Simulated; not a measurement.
**CH$_{7}$AlB$_{2}$O$_{2}$: density, localisation and related maps**

Input file:

```
crystal:
  periodic: [false, false, false]
  atoms:
    - { symbol: O, position_ang: [-2.3398, -1.0615, 0.1657] }
    - { symbol: B, position_ang: [-1.1193, -0.4059, 0.5232] }
    - { symbol: C, position_ang: [-0.0842, -0.0303, -0.6122] }
    - { symbol: Al, position_ang: [1.6858, -1.0884, -0.3284] }
    - { symbol: B, position_ang: [0.2798, 1.5184, -0.5791] }
    - { symbol: O, position_ang: [0.85, 2.1584, 0.6331] }
    - { symbol: H, position_ang: [-2.1834, -1.9885, 0.1749] }
    - { symbol: H, position_ang: [-0.8362, -0.1819, 1.6571] }
    - { symbol: H, position_ang: [-0.4613, -0.2731, -1.5532] }
    - { symbol: H, position_ang: [1.548, -2.6618, -0.615] }
    - { symbol: H, position_ang: [2.5448, -0.6943, 0.9194] }
    - { symbol: H, position_ang: [0.1171, 2.1911, -1.5097] }
    - { symbol: H, position_ang: [0.0191, 2.4831, 1.1389] }
basis:
  gaussian: { orbitals: def2-SVP }
hamiltonian:
  xc: pbe0
  dispersion: d4
relax:
  f_tol: 0.02
  max_steps: 50
output:
  orbitals: {}
```

Run with:

```sh
dft run input.yaml --threads 2 --pin off --max-ram 3072MiB --backend cpu --events-out ev --progress --plain --runs-dir out
```

The fields are those of the run's last geometry, not of the input's.

Theory: RKS PBE0-D4/def2-SVP.

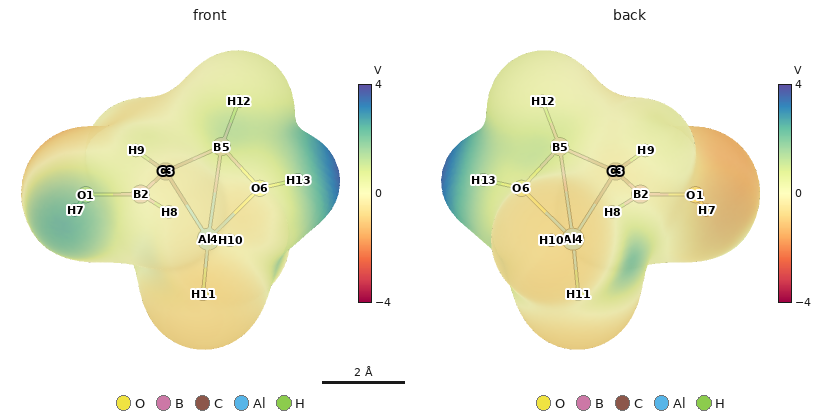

Figure 1. The electrostatic potential painted on the density surface at 0.002 e/bohr³, seen from the front and from behind; red is negative and blue positive.

Where is the surface potential most negative and most positive?

Answer. The most negative region (about −1.5 V, or −35 kcal/mol for a unit charge) lies over O1, the most positive (about +3.5 V, or +81 kcal/mol for a unit charge) over H13. O1 is a likely acceptor of a hydrogen bond.

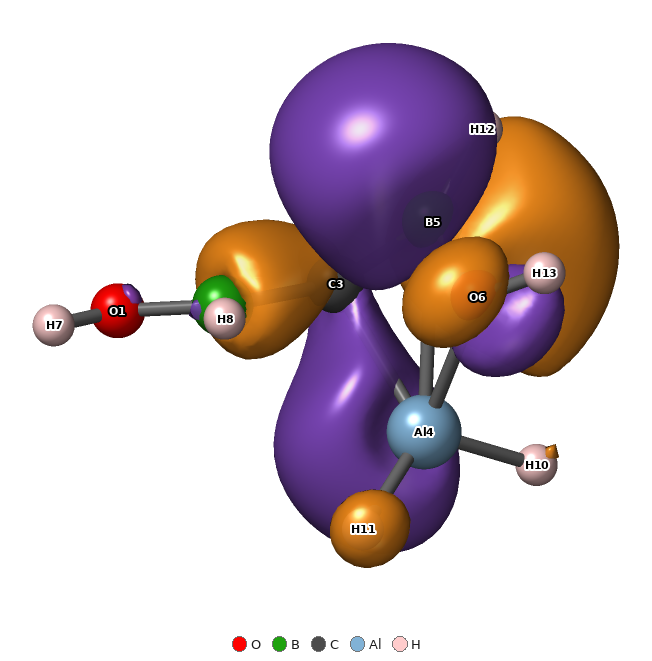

Figure 2. The LUMO at ±0.08 Å⁻³ᐟ² (orange and purple are the two phases), seen across its widest extent.

Where does this orbital lie, and at what energy?

Answer. Its weight (Hirshfeld) is mainly on B5 (about 45 %), Al4 (about 15 %), O6 (about 10 %), C3 (about 10 %) and H12 (about 5 %). Its energy is −0.44 eV.

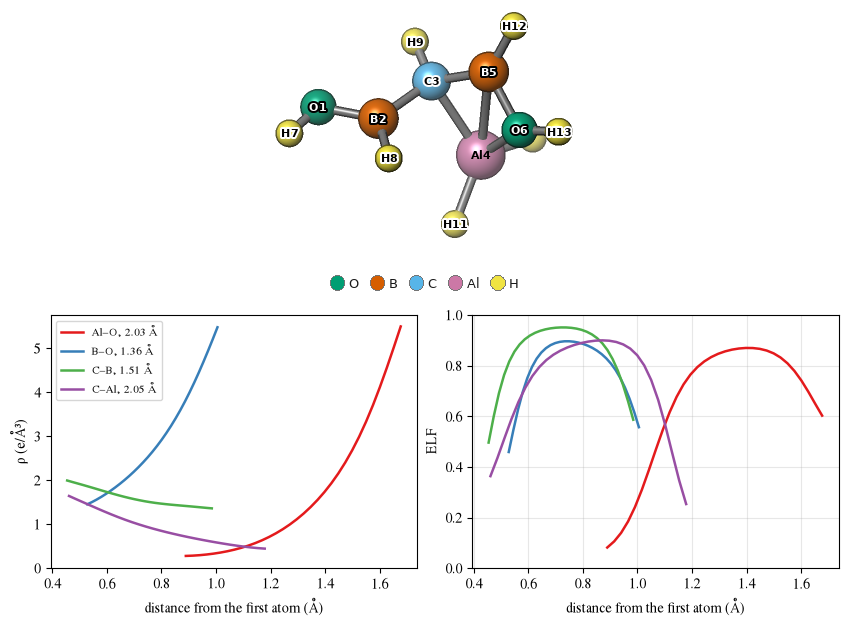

Figure 3. Total electron density and ELF along straight lines between neighbouring atoms. The curves leave out the atomic cores. The structure is drawn too.

Compare the contacts.

Answer. Al–O (2.03 Å): the density is about 0.35 e/Å³ at the midpoint; the ELF peaks at about 0.85 in the valence shell of O, 0.6 Å from its nucleus, and is about 0.30 at the midpoint.
B–O (1.36 Å): ρ is about 2.1 e/Å³ halfway; the ELF peaks at about 0.90 between the atoms, as expected for a polar covalent bond.
C–B (1.51 Å): ρ is about 1.5 e/Å³ halfway; the ELF peaks at about 0.95 between the atoms; localised, covalent bonding.
C–Al (2.05 Å): the density is about 0.56 e/Å³ at the midpoint; the ELF peaks at about 0.90 between the atoms (a shared but strongly polarised pair).

Time and hardware: the PBE0-D4/def2-SVP relaxation behind this (13 atoms in its input) needed 1.8 min on 2 threads of Intel Xeon Platinum 8488C (Sapphire Rapids), with a peak memory of 0.31 GiB. The host was shared, and the program was a development build.
